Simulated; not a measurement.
# Single-point calculation of CH3Cl3Sn (charge +1)

- system: CH3Cl3Sn, charge +1, multiplicity 2
- method: HF/STO-3G, UHF

The geometry was optimised with HF/STO-3G.

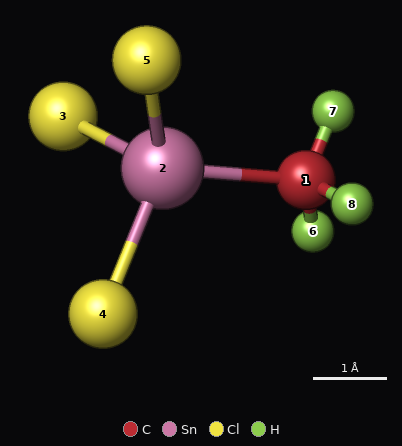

The structure (ball-and-stick view, seen at a tilt; atoms are numbered from 1 in the order of the input). Sticks mark near contacts.

Input file
```yaml
crystal:
  periodic: [false, false, false]
  atoms:
    - {symbol: C, position_ang: [-0.855115, -0.260728, 0.826313]}
    - {symbol: Sn, position_ang: [0.614091, 0.187239, -0.593412]}
    - {symbol: Cl, position_ang: [2.476043, -1.143242, -0.337687]}
    - {symbol: Cl, position_ang: [-0.156624, -0.124728, -2.740763]}
    - {symbol: Cl, position_ang: [1.312705, 2.375415, -0.431338]}
    - {symbol: H, position_ang: [-1.182361, -1.288392, 0.740710]}
    - {symbol: H, position_ang: [-0.484410, -0.117221, 1.832541]}
    - {symbol: H, position_ang: [-1.724340, 0.371656, 0.703626]}
basis:
  gaussian: {orbitals: STO-3G}
hamiltonian: {xc: hf}
magnetization: {spin_polarized: true, initial_magnetization: 1}
total_charge: 1
```

Machine: 1 thread of Arm Neoverse V1, 24 GiB of memory available, shared host.

Launched with:
```bash
dft run molecule.yaml --threads 1 --pin off --max-ram 3480MiB --events-out events.jsonl --progress --plain --runs-dir runs
```

Log
```
Functional definition: HF
  name "HF"
  exchange = exact_x
  correlation = 0
759 factors; integrals over basis functions are off by at most 2.6e-5 eV
mean field evaluation 1: about -200436.7972 eV, gradient 1.9e1 eV
mean field evaluation 2: about -200436.8365 eV, gradient 1.9e1 eV
mean field evaluation 4: about -200441.1494 eV, gradient 1.5e0 eV
mean field evaluation 8: about -200441.2047 eV, gradient 2.7e-3 eV
mean field evaluation 16: about -200434.7999 eV, gradient 2.0e1 eV
mean field evaluation 32: about -200440.8515 eV, gradient 3.8e0 eV
mean field evaluation 64: about -200440.6665 eV, gradient 8.9e-1 eV
mean field evaluation 96: about -200441.1927 eV, gradient 7.2e-1 eV
mean field evaluation 128: about -200440.2683 eV, gradient 2.9e0 eV
mean field evaluation 160: about -200440.9140 eV, gradient 9.0e-1 eV
mean field evaluation 192: about -200440.2795 eV, gradient 4.7e-1 eV
mean field evaluation 224: about -200441.3381 eV, gradient 7.7e-2 eV
mean field evaluation 256: about -200441.3686 eV, gradient 1.9e-1 eV
mean field evaluation 288: about -200438.5775 eV, gradient 4.4e0 eV
mean field evaluation 320: about -200422.0546 eV, gradient 9.1e0 eV
mean field -200441.37344423 eV, -7366.0846100326 hartree, gradient 6.8e-6 eV, S^2 0.753703; 5 other end points of the search recorded, 0 dependent functions left out
reference -200441.37344423 eV, -7366.0846100326 hartree; 55, 54 occupied and 7, 8 virtual orbitals, 759 factors
Total energy: -200441.37344423 eV, -7366.0846100326 hartree
```

Summary

| quantity | value |
| --- | --- |
| outcome | converged |
| total energy | −7366.084610 hartree |
| basis functions | 62 |
| ⟨S²⟩ | 0.754 |
| SCF solution under orbital rotations | stable |
| wall time | 22 s |
| peak memory | 0.27 GiB |
